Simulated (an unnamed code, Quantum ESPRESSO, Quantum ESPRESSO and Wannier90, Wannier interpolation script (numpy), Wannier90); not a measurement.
**2H MnSe2 monolayer: intrinsic Hall effects**

How large a transverse current does the Berry curvature of 2H MnSe2 monolayer drive, and how does it follow the filling?

Method: PBE, plane waves, spinors with spin–orbit coupling; Wannier interpolation, in Quantum ESPRESSO and Wannier90.

### Step 1. The structure

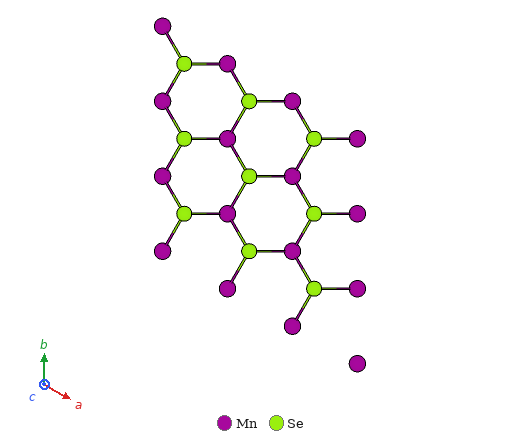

The cell as given, from above (manganese purple, selenium green). 3×3×1 cells are drawn. Bonds to atoms that aren't drawn are left out. Some periodic images of atoms are drawn too.

The cell holds 3 atoms: 1 Mn and 2 Se. Cell: a = 3.300 Å, b = 3.300 Å, c = 16.350 Å, α = 90.0°, β = 90.0°, γ = 120.0°. own sheet built from covalent radii, 13 A of vacuum; start for a relaxation. Vacuum lies along c.

Coordinates:

```cif
data_structure
_symmetry_space_group_name_H-M 'P 1'
_symmetry_Int_Tables_number 1
_cell_length_a 3.2997
_cell_length_b 3.2997
_cell_length_c 16.3500
_cell_angle_alpha 90.000
_cell_angle_beta 90.000
_cell_angle_gamma 120.000
_cell_volume 154.17
loop_
_atom_site_label
_atom_site_type_symbol
_atom_site_fract_x
_atom_site_fract_y
_atom_site_fract_z
_atom_site_occupancy
Mn1 Mn 0.00000 0.00000 0.50000 1
Se2 Se 0.33333 0.66667 0.60258 1
Se3 Se 0.33333 0.66667 0.39742 1
```

 

### Step 2. Coarse relaxation

The built sheet is only a guess, so atoms and in-plane cell are relaxed first, cheaply: no spin–orbit coupling and a coarse mesh. The height of the cell is held.

input.yaml reads:

```yaml
crystal:
  lattice:
    - [3.29966, 0.0, 0.0]
    - [-1.64983, 2.857589, 0.0]
    - [0.0, 0.0, 16.35]
  atoms:
    - { symbol: Mn, position: [0.0, 0.0, 0.5], spin: 4.0 }
    - { symbol: Se, position: [0.33333333, 0.66666667, 0.60258482] }
    - { symbol: Se, position: [0.33333333, 0.66666667, 0.39741518] }
magnetization:
  spin_polarized: true
kpoints:
  mp_grid: { grid: [6, 6, 1] }
scf:
  occupations: { method: fermi_dirac, width: 0.05 }
  max_iter: 100
hamiltonian:
  xc: pbe
relax:
  adjacent_minimum: "off"
  f_tol: 0.05
  max_steps: 40
  cell: { fix: [c, alpha, beta] }
```

Launch:

```
> dft run input.yaml --threads 4 --pin off --max-ram 10240MiB --backend cpu --events-out ev --progress --plain --runs-dir out
```

Numbers of over 12 decimals in the logs are rounded to 6 here.

What it wrote:

```text
Engine: dft, aarch64-unknown-linux-gnu
Pseudopotentials: kind: paw
Pseudopotential: Mn, paw, valence charge 15, recommended cutoff 420 eV (normal), Mn.paw
Pseudopotential: Se, paw, valence charge 16, recommended cutoff 420 eV (normal), Se.paw
Functional definition: PBE
  parameter kappa = 0.804
  parameter beta = 0.066725
[...]
cell:  # Å, volume = 160.1115 Å³
    - [3.362692, 0, 0]
    - [-1.681346, 2.912177, 0]
    - [0, 0, 16.35]
  atoms:
    - { symbol: Mn, position: [3.700743442989875e-17, 3.2895496857430804e-17, 0.5] }
    - { symbol: Se, position: [0.333333, 0.666667, 0.592428] }
    - { symbol: Se, position: [0.333333, 0.666667, 0.407572] }
[key lines of the parts left out:]
SCF converged after 11 iterations
Magnetization: 2.2387 μB (24.6193 up, 22.3807 down)
Free energy (F): -14838.018701 eV
Fermi energy:    0.890369 eV
P = ⅓ Tr σ = 0.0207 GPa (0.207 kbar)
```

Run time: 8.7 s. Hardware: 4 threads of Arm Neoverse V2, shared host; peak memory 0.48 GiB; 32 s of CPU time.

Step by step:

```
step  energy less that of the first step (eV)  largest force component (eV/Å)  pressure (GPa)  volume (Å³)
   1                                   0.0000                          1.0880           -1.32       154.17
   2                                  -0.1919                          0.1977            0.00       164.44
   3                                  -0.2000                          0.1089           -0.27       161.46
   4                                  -0.2015                          0.0372           -0.12       160.87
   5                                  -0.2019                          0.0060            0.02       160.11
  6*                                  -0.2022                          0.0059            0.02       160.11
```

Relaxation steps marked * repeat the geometry before them on a plane-wave basis chosen anew for their cell, so energy and pressure can jump there.

Forces are held to the 12 operations that the run works with; a distortion that breaks them can't arise in this run.

```
cell as run  before  after  change
      a (Å)   3.300  3.363  +1.9 %
      b (Å)   3.300  3.363  +1.9 %
```

The atoms that moved most (Å, along periodic axes as changes of fractional coordinates times the final cell, across vacuum about the mean position):

```
atom     dx     dy      dz  length
 Se2  0.000  0.000  -0.166   0.166
 Se3  0.000  0.000   0.166   0.166
```

The relaxed structure:

```xyz
3
Lattice="3.3627 0.0000 0.0000 -1.6813 2.9122 0.0000 0.0000 0.0000 16.3500" Properties=species:S:1:pos:R:3
Mn    0.0000    0.0000    8.1750
Se    0.0000    1.9415    9.6862
Se    0.0000    1.9415    6.6638
```

### Step 3. Relaxation

A finer mesh and a tighter force limit finish the relaxation; a new start also renews the basis for the changed cell.

input.yaml, the sections that differ from step 2:

```yaml
crystal:
  lattice:
    - [3.3626923323, 0.0, 0.0]
    - [-1.6813461661, 2.9121769849, 0.0]
    - [0.0, 0.0, 16.35]
  atoms:
    - { symbol: Mn, position: [0.0, 0.0, 0.5], spin: 4.0 }
    - { symbol: Se, position: [0.3333333333, 0.6666666667, 0.5924275781] }
    - { symbol: Se, position: [0.3333333333, 0.6666666667, 0.4075724219] }
kpoints:
  mp_grid: { grid: [8, 8, 1] }
relax:
  adjacent_minimum: "off"
  f_tol: 0.01
  max_steps: 60
  cell: { fix: [c, alpha, beta] }
# magnetization, scf, hamiltonian: as in step 2
```

What it wrote:

```text
[...]
Crystal: 3 atoms, lattice volume = 160.112 Å³
Basis set: ecut = 420 eV, 3163 PW (Γ), exchange–correlation on 48×48×240 points (8 copies of the dense FFT grid, shifted against one another)
Bands: 31, of which v1, the nominal top of the filled ones, is band 24 counted from 1 (23 counted from 0)
Symmetry: 12 space group operations
[...]
--- Relaxed structure (3 steps of the walk, 3 accepted, 1 SCFs on fresh bases) ---
[...]
cell:  # Å, volume = 159.1380 Å³
    - [3.352453, -2.8779500216536916e-11, 0]
    - [-1.676227, 2.903310, 0]
    - [0, 0, 16.35]
  atoms:
    - { symbol: Mn, position: [0, -2.878355989888598e-17, 0.5] }
    - { symbol: Se, position: [0.333333, 0.666667, 0.592828] }
    - { symbol: Se, position: [0.333333, 0.666667, 0.407172] }
[key lines of the parts left out:]
SCF converged after 6 iterations
Magnetization: 2.1827 μB (24.5914 up, 22.4086 down)
Free energy (F): -14838.033115 eV
Fermi energy:    0.925829 eV
P = ⅓ Tr σ = -0.0138 GPa (-0.138 kbar)
```

The job ended after 7.2 s (4 threads; peak memory 0.49 GiB).

The steps of the relaxation:

```
step  energy less that of the first step (eV)  largest force component (eV/Å)  pressure (GPa)  volume (Å³)
   1                                   0.0000                          0.0291           -0.05       160.11
   2                                  -0.0006                          0.0290           -0.04       158.98
   3                                  -0.0006                          0.0050           -0.01       159.14
  4*                                  -0.0006                          0.0050           -0.01       159.14
```

Relaxation steps marked * repeat the geometry before them on a plane-wave basis chosen anew for their cell, so energy and pressure can jump there.

Forces are held to the 12 operations that the run works with; a distortion that breaks them can't arise in this run.

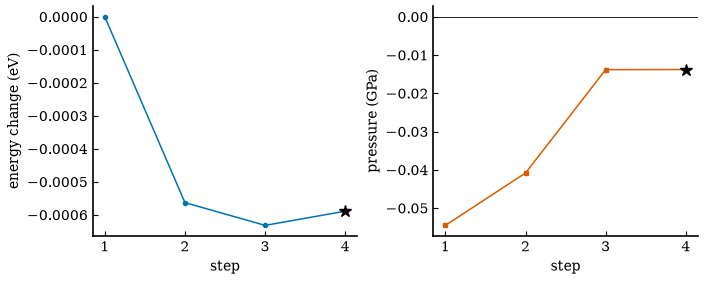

Energy and pressure along the relaxation. Stars mark steps on a basis chosen anew.

```
cell as run  before  after  change
      a (Å)   3.363  3.352  -0.3 %
      b (Å)   3.363  3.352  -0.3 %
```

Final coordinates:

```xyz
3
Lattice="3.3525 0.0000 0.0000 -1.6762 2.9033 0.0000 0.0000 0.0000 16.3500" Properties=species:S:1:pos:R:3
Mn    0.0000    0.0000    8.1750
Se    0.0000    1.9355    9.6927
Se    0.0000    1.9355    6.6573
```

The relaxations use PAW potentials, the runs below norm-conserving ones.

### Step 4. The state with spin–orbit coupling

Anomalous and spin Hall currents need spin–orbit coupling here, so the states are spinors from the start. The run fixes the density and the energy scale for the windows of the Wannier step. With the coupling on, the direction of the moments lowers the symmetry and decides which components may be finite.

Starting order: parallel moments, majority spin along (0.00, 0.00, 1.00).

scf.in reads:

```
&control
  calculation = 'scf', prefix = 'w', outdir = './tmp', pseudo_dir = './pseudo'
/
&system
  ibrav = 0, nat = 3, ntyp = 2
  ecutwfc = 82
  occupations = 'smearing', smearing = 'fd', degauss = 0.003675
  nbnd = 59
  noncolin = .true., lspinorb = .true.
  starting_magnetization(1) = 0.400, angle1(1) = 0.0000, angle2(1) = 0.0000
/
&electrons
  conv_thr = 1e-09, mixing_beta = 0.4, mixing_mode = 'plain', electron_maxstep = 100
/
CELL_PARAMETERS angstrom
 3.35245326 -0.00000000 0.00000000
 -1.67622663 2.90330969 0.00000000
 0.00000000 0.00000000 16.35000000
ATOMIC_SPECIES
 Mn 1.0 Mn.upf
 Se 1.0 Se.upf
ATOMIC_POSITIONS crystal
 Mn -0.00000000 -0.00000000 0.50000000
 Se 0.33333333 0.66666667 0.59282819
 Se 0.33333333 0.66666667 0.40717181
K_POINTS automatic
 7 7 1 0 0 0
```

Launch:

```
> OMP_NUM_THREADS=1 mpirun -n 4 pw.x -nk 4 -in scf.in > scf.out
```

What it wrote:

```text
[excerpt: banner, timings and solver notes left out]
Program PWSCF v.7.5 starts
     bravais-lattice index     =            0
     lattice parameter (alat)  =       6.3352  a.u.
     unit-cell volume          =    1073.9163 (a.u.)^3
     number of atoms/cell      =            3
     number of atomic types    =            2
     number of electrons       =        47.00
     number of Kohn-Sham states=           59
     kinetic-energy cutoff     =      82.0000  Ry
     charge density cutoff     =     328.0000  Ry
     scf convergence threshold =      1.0E-09
     mixing beta               =       0.4000
     number of iterations used =            8  plain     mixing
     Exchange-correlation= PBE
                           (   1   4   3   4   0   0   0)
     Noncollinear calculation with spin-orbit
     celldm(1)=   6.335219  celldm(2)=   0.000000  celldm(3)=   0.000000
     celldm(4)=   0.000000  celldm(5)=   0.000000  celldm(6)=   0.000000
     crystal axes: (cart. coord. in units of alat)
               a(1) = (   1.000000  -0.000000   0.000000 )
               a(2) = (  -0.500000   0.866025   0.000000 )
               a(3) = (   0.000000   0.000000   4.877025 )
     reciprocal axes: (cart. coord. in units 2 pi/alat)
               b(1) = (  1.000000  0.577350 -0.000000 )
               b(2) = (  0.000000  1.154701 -0.000000 )
               b(3) = ( -0.000000 -0.000000  0.205043 )
     PseudoPot. # 1 for Mn read from file:
     ./pseudo/Mn.upf
     Pseudo is Norm-conserving + core correction, Zval = 15.0
     Generated using ONCVPSP code by D. R. Hamann
     PseudoPot. # 2 for Se read from file:
     ./pseudo/Se.upf
     Pseudo is Norm-conserving + core correction, Zval = 16.0
     Generated using ONCVPSP code by D. R. Hamann
     atomic species   valence    mass     pseudopotential
     Mn               15.00     1.00000     Mn( 1.00)
     Se               16.00     1.00000     Se( 1.00)
     12 Sym. Ops. (no inversion) found
   Cartesian axes
     site n.     atom                  positions (alat units)
         1        Mn     tau(   1) = (   0.0000000   0.0000000   2.4385127  )
         2        Se     tau(   2) = (  -0.0000000   0.5773503   2.8912382  )
         3        Se     tau(   3) = (  -0.0000000   0.5773503   1.9857873  )
     number of k points=    12  Fermi-Dirac smearing, width (Ry)=  0.0037
                       cart. coord. in units 2pi/alat
        k(    1) = (   0.0000000   0.0000000   0.0000000), wk =   0.0204082
[... cut ...]
     1.7400   2.5046   2.5388   2.6523   2.7853   3.5625   6.2929   6.6725
     7.7453   7.8832   8.0137
          k =-0.1429 0.5774 0.0000 ( 13473 PWs)   bands (ev):
   -79.6095 -77.0676 -49.0007 -48.5925 -48.0475 -47.4015 -47.4005 -47.3786
   -47.3780 -47.3632 -47.3604 -47.3525 -47.3456 -46.5265 -46.5220 -46.4950
   -46.4879 -46.4828 -46.4826 -46.4644 -46.4612 -46.4593 -46.4592 -46.4570
   -46.4522 -45.9165 -45.8716 -45.2251 -12.0978 -11.9686 -11.2364 -11.0886
    -4.8275  -4.7182  -3.8463  -3.6684  -3.1101  -2.7138  -2.2803  -1.8451
    -1.7516  -1.6239  -1.0758  -1.0683  -0.4601  -0.4085   0.3906   1.2689
     2.0044   2.4083   2.6004   2.7229   3.1143   3.5644   5.4077   5.8079
     8.2014   8.5729   8.6896
          k =-0.2857 0.4949 0.0000 ( 13483 PWs)   bands (ev):
   -79.6095 -77.0675 -49.0011 -48.5926 -48.0489 -47.4012 -47.4003 -47.3785
   -47.3781 -47.3636 -47.3600 -47.3527 -47.3447 -46.5274 -46.5216 -46.4965
   -46.4870 -46.4829 -46.4825 -46.4645 -46.4615 -46.4591 -46.4590 -46.4574
   -46.4519 -45.9150 -45.8710 -45.2274 -12.0271 -11.8995 -11.1758 -11.0279
    -4.2771  -4.1631  -3.7856  -3.3542  -3.0734  -2.9012  -2.8799  -2.6169
    -2.3659  -2.3351  -1.1848  -1.0803  -0.5886  -0.4244   0.5785   1.4468
     1.4883   2.2901   2.6676   2.7582   2.9110   3.6383   5.9237   6.3397
     7.2416   7.5411   9.0250
     the Fermi energy is     1.1549 ev
!    total energy              =    -702.73801572 Ry
     estimated scf accuracy    <          3.4E-10 Ry
     smearing contrib. (-TS)   =      -0.00193775 Ry
     internal energy E=F+TS    =    -702.73607797 Ry
     The total energy is F=E-TS. E is the sum of the following terms:
     one-electron contribution =   -2466.92340156 Ry
     hartree contribution      =    1230.24047755 Ry
     xc contribution           =    -133.39408682 Ry
     ewald contribution        =     667.34093287 Ry
     total magnetization       =     0.00    -0.00     2.22 Bohr mag/cell
     absolute magnetization    =     3.03 Bohr mag/cell
     convergence has been achieved in  16 iterations
     XML data file, charge density, pseudopotentials, collected wavefunctions
     Called by init_run:
     Called by electrons:
     Called by c_bands:
     Called by *egterg:
     Called by h_psi:
     General routines
     Parallel routines
=------------------------------------------------------------------------------=
   JOB DONE.
=------------------------------------------------------------------------------=
=------------------------------------------------------------------------------=
   JOB DONE.
=------------------------------------------------------------------------------=
```

Read from the output:

```yaml
fermi_energy: 1.155 eV
magnetization: 0, 0, 2.22 μB
absolute_magnetization: 3.03 μB
```

Spin moment in the sphere by atom:

```
atom  x (μB)  y (μB)  z (μB)  size
 Mn1    0.00    0.00    2.47  2.47
 Se2    0.00    0.00   -0.14  0.14
 Se3    0.00    0.00   -0.14  0.14
```

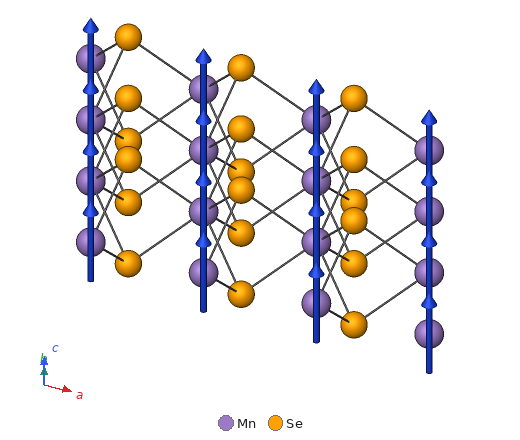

Spin moment in the sphere as arrows, the longest 2.47 μB. Bonds to atoms that aren't drawn are left out. 3×3×1 cells are drawn. Some periodic images of atoms are drawn too.

The run ends ferromagnetic, in the typed pattern.

### Step 5. Reference path

A path that lies mostly off the mesh serves as the test of the interpolation.

bands.in reads:

```
&control
  calculation = 'bands', prefix = 'w', outdir = './tmp', pseudo_dir = './pseudo', verbosity = 'low'
/
&system
  ibrav = 0, nat = 3, ntyp = 2
  ecutwfc = 82
  occupations = 'smearing', smearing = 'fd', degauss = 0.003675
  nbnd = 59
  noncolin = .true., lspinorb = .true.
  starting_magnetization(1) = 0.400, angle1(1) = 0.0000, angle2(1) = 0.0000
/
&electrons
  conv_thr = 1e-09, mixing_beta = 0.4, mixing_mode = 'plain', electron_maxstep = 100, diago_full_acc = .true.
/
CELL_PARAMETERS angstrom
 3.35245326 -0.00000000 0.00000000
 -1.67622663 2.90330969 0.00000000
 0.00000000 0.00000000 16.35000000
ATOMIC_SPECIES
 Mn 1.0 Mn.upf
 Se 1.0 Se.upf
ATOMIC_POSITIONS crystal
 Mn -0.00000000 -0.00000000 0.50000000
 Se 0.33333333 0.66666667 0.59282819
 Se 0.33333333 0.66666667 0.40717181
K_POINTS crystal_b
4
 0.00000000 0.00000000 0.00000000 10
 0.50000000 -0.00000000 0.00000000 10
 0.33333333 0.33333333 0.00000000 10
 0.00000000 0.00000000 0.00000000 10
```

Launch:

```
> OMP_NUM_THREADS=1 mpirun -n 4 pw.x -nk 4 -in bands.in > bands.out
```

What it wrote:

```text
[excerpt: banner, timings and solver notes left out]
[banner, memory and clock lines left out]
     bravais-lattice index     =            0
     lattice parameter (alat)  =       6.3352  a.u.
     unit-cell volume          =    1073.9163 (a.u.)^3
     number of atoms/cell      =            3
     number of atomic types    =            2
     number of electrons       =        47.00
     number of Kohn-Sham states=           59
     kinetic-energy cutoff     =      82.0000  Ry
     charge density cutoff     =     328.0000  Ry
     Exchange-correlation= PBE
[...]
-47.3754 -47.3621 -47.3614 -47.3530 -47.3504 -46.5285 -46.5231 -46.4906
   -46.4861 -46.4850 -46.4838 -46.4650 -46.4613 -46.4606 -46.4591 -46.4561
   -46.4546 -45.9023 -45.8867 -45.2010 -13.7379 -13.6379 -12.5321 -12.3768
    -4.6340  -4.3581  -2.1692  -2.1679  -1.4118  -1.3246  -0.8433  -0.7813
    -0.7069  -0.5658  -0.4773  -0.1361   0.0069   1.6364   2.4930   2.6132
     2.7491   2.9378   3.0085   3.2658   3.5236   3.6701   5.1613   5.2412
     5.8767   5.8921   6.3916
     XML data file, pseudopotentials, collected wavefunctions
```

### Step 6. Non-self-consistent run

This interface needs every point of a uniform mesh, without symmetry, and many empty states for the outer window.

nscf.in reads:

```
&control
  calculation = 'nscf', prefix = 'w', outdir = './tmp', pseudo_dir = './pseudo', verbosity = 'low'
/
&system
  ibrav = 0, nat = 3, ntyp = 2
  ecutwfc = 82
  occupations = 'smearing', smearing = 'fd', degauss = 0.003675
  nbnd = 122
  noncolin = .true., lspinorb = .true.
  starting_magnetization(1) = 0.400, angle1(1) = 0.0000, angle2(1) = 0.0000
  nosym = .true., noinv = .true.
/
&electrons
  conv_thr = 1e-09, mixing_beta = 0.4, mixing_mode = 'plain', electron_maxstep = 100, diago_full_acc = .true.
/
CELL_PARAMETERS angstrom
 3.35245326 -0.00000000 0.00000000
 -1.67622663 2.90330969 0.00000000
 0.00000000 0.00000000 16.35000000
ATOMIC_SPECIES
 Mn 1.0 Mn.upf
 Se 1.0 Se.upf
ATOMIC_POSITIONS crystal
 Mn -0.00000000 -0.00000000 0.50000000
 Se 0.33333333 0.66666667 0.59282819
 Se 0.33333333 0.66666667 0.40717181
K_POINTS crystal
25
 0.0000000000 0.0000000000 0.0000000000 0.04000000
 0.0000000000 0.2000000000 0.0000000000 0.04000000
 0.0000000000 0.4000000000 0.0000000000 0.04000000
 ... (the rest of the uniform mesh)
```

Launch:

```
> OMP_NUM_THREADS=1 mpirun -n 4 pw.x -nk 4 -in nscf.in > nscf.out
```

What it wrote:

```text
[excerpt: banner, timings and solver notes left out]
[banner, memory and clock lines left out]
     bravais-lattice index     =            0
     lattice parameter (alat)  =       6.3352  a.u.
     unit-cell volume          =    1073.9163 (a.u.)^3
     number of atoms/cell      =            3
     number of atomic types    =            2
     number of electrons       =        47.00
     number of Kohn-Sham states=          122
     kinetic-energy cutoff     =      82.0000  Ry
     charge density cutoff     =     328.0000  Ry
[...]
16.1204  16.1291  16.1383  16.1534  16.3471  16.3758  16.3890  16.4124
    17.7827  17.8501  18.4657  18.5311  18.5516  18.5857  19.2403  19.2682
    19.3885  19.4887  19.6444  19.6661  19.9018  20.0352  20.3102  20.5088
    21.7346  21.7717  21.7814  21.8102  22.1394  22.1556  22.7468  22.7608
    23.3699  23.5093
     the Fermi energy is     1.1333 ev
     (compare with:     1.1549 eV, computed in scf)
     XML data file, pseudopotentials, collected wavefunctions
```

### Step 7. Overlaps, projections and spin matrices

Overlaps between neighbouring points give spreads and the position operator; the spin matrices serve the spin current.

pw2wan.in reads:

```
&inputpp
  outdir = './tmp', prefix = 'w', seedname = 'w'
  write_mmn = .true., write_amn = .true., write_spn = .true., spn_formatted = .true.
/
```

Launch:

```
> OMP_NUM_THREADS=1 mpirun -n 4 pw2wannier90.x -in pw2wan.in > pw2wannier90.out
```

What it wrote:

```text
[excerpt: banner, timings and solver notes left out]
[banner, memory and clock lines left out]
     Reading nscf_save data
     ./tmp/w.save/
     IMPORTANT: XC functional enforced from input :
     Exchange-correlation= PBE
                           (   1   4   3   4   0   0   0)
     Any further DFT definition will be discarded
     Please, verify this is what you really want
     Reading collected, re-writing distributed wavefunctions
      Spin CASE ( non-collinear )
  Wannier mode is: standalone
  -----------------
  *** Reading nnkp
  -----------------
[...]
0.000000    0.000000    2.438513  2  1  1    1.000000
[... cut ...]
  *** Compute  A projections
  Number of local k points =       25
  AMN calculated
  ---------------
  *** Compute  M
  ---------------
  Number of local k points =       25
  MMN calculated
  ------------------
  *** Compute  Spin
  ------------------
  Number of local k points =       25
  SPIN calculated
  *** Orbital terms are not computed
  *** SHC terms are not computed
  ----------------
  *** Write bands
  ----------------
  *** Plot info is not printed
  *** Parity info is not printed
  ------------
  *** Stop pp
  ------------
     Internal routines:
     Internal routines:
```

(Part 1 of 3 ends here.)

[Logs and program files are shortened in this print: banners, set-up blocks, solver, clock and traceback lines can be left out without a mark of their own.]

[Logs are printed without paths, hosts, clocks, repeated set-up lines and the standing remarks that a program may print on its own settings, such as how far it seeks lower states.]

[Hosts, paths, dates, database ids (printed as entryN), source tags and the programs' standing remarks are cut or masked in the printed files.]

[Where a cell is said to come from a database of computed structures, the database is the Materials Project.]

[Lattice constants of own cells that a recipe calls measured were typed without a cited source.]
